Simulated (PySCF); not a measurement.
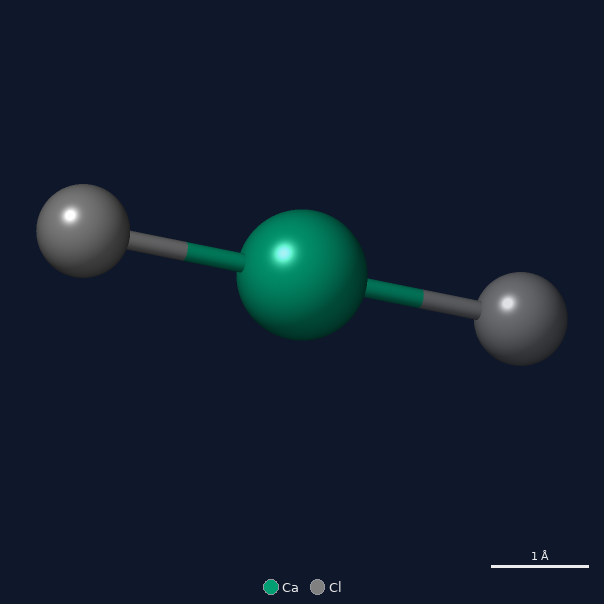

Ball-and-stick drawing of a structure.

Give the formula.

Answer. CaCl₂, 3 atoms: 1 calcium and 2 chlorine.

Give the symmetry (Schoenflies symbol).

Answer. D∞h.

The parts below concern this one geometry. Atoms keep their numbers from picture to picture. The geometry was computed by an optimisation with PBE0/def2-TZVP.

### Electronic properties

Method: RKS-based PBE0, Ca def2-TZVP, Cl def2-TZVP; non-relativistic; density fitting (PySCF 2.14.0).

Give the HOMO–LUMO gap at this level.

Answer. 6.16 eV.

Estimate the HOMO energy (Kohn–Sham orbital).

Answer. −8.32 eV.

What is the mean static polarisability?

Answer. 47.9 bohr³.

Estimate the harmonic zero-point energy.

Answer. 4.5 kJ/mol.

The run warned: a mode under 25 cm-1 is near the numerical noise.

### Vibrations

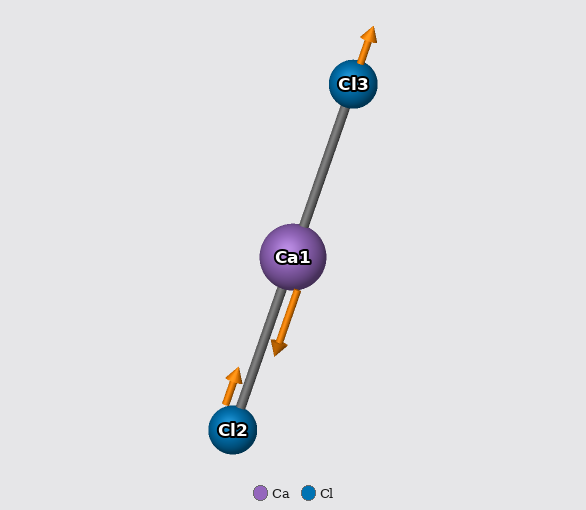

The arrows show one normal mode. Harmonic vibrations computed with RKS-based PBE0, Ca def2-TZVP, Cl def2-TZVP; non-relativistic; density fitting (PySCF 2.14.0) at a stationary point of the same level.

Describe the motion.

Answer. Mostly out-of-phase stretching of 2 Ca–Cl bonds.

At what wavenumber does it lie?

Answer. 428 cm⁻¹, symmetry σu+ in D∞h, infrared intensity 223 km/mol; it is mode 4 of 4 counted from the lowest.

The run warned: a mode under 25 cm-1 is near the numerical noise.

### Charges

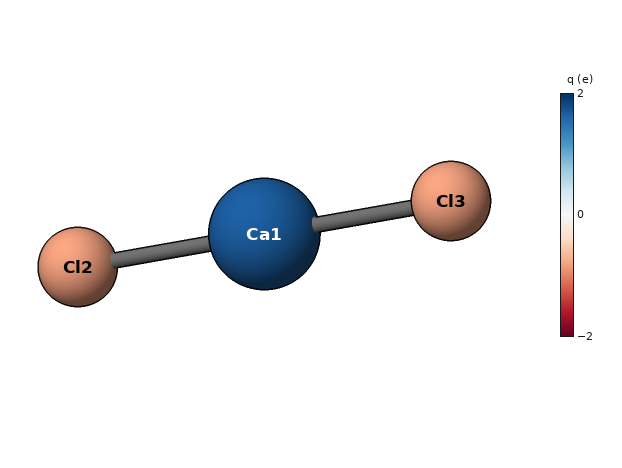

Atoms are coloured by their atomic polar tensor charges. Method: RKS-based PBE0, Ca def2-TZVP, Cl def2-TZVP; non-relativistic; density fitting (PySCF 2.14.0).

Give the atomic polar tensor charges atom by atom.

```tsv
atom	value (e)
Ca1	1.65
Cl2	−0.83
Cl3	−0.83
```

The run warned: a mode under 25 cm-1 is near the numerical noise.

### Bond orders

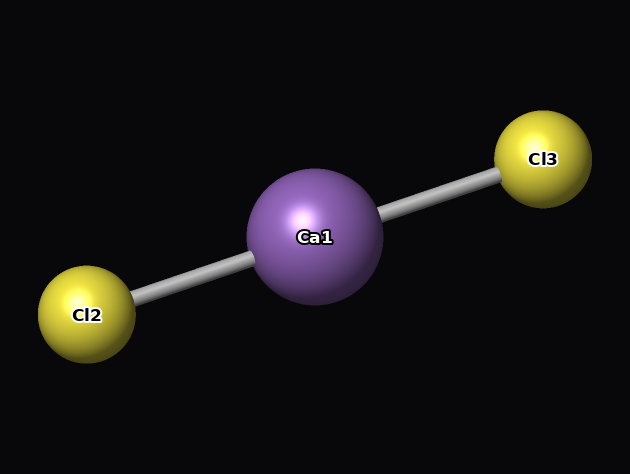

The thickness of each stick grows with its Mayer bond order. Computed with PBE0/def2-TZVP (PySCF 2.14.0). The run warned: a mode under 25 cm-1 is near the numerical noise.

List the Mayer bond orders of Ca1–Cl2 (one bond of each equivalent set).

```tsv
bond	Mayer order	length (Å)
Ca1–Cl2	0.75	2.456
```

Its softest mode lies under 30 cm⁻¹, so another, bent or twisted shape can't be ruled out.

Time and hardware: of two timed runs behind this (inputs of 3 atoms), the shorter needed 6.5 s of wall time and the longer 16 s, on 2 to 4 threads of Intel Xeon 6975P-C (Granite Rapids), where recorded. Some hosts were shared, so the times are rough.
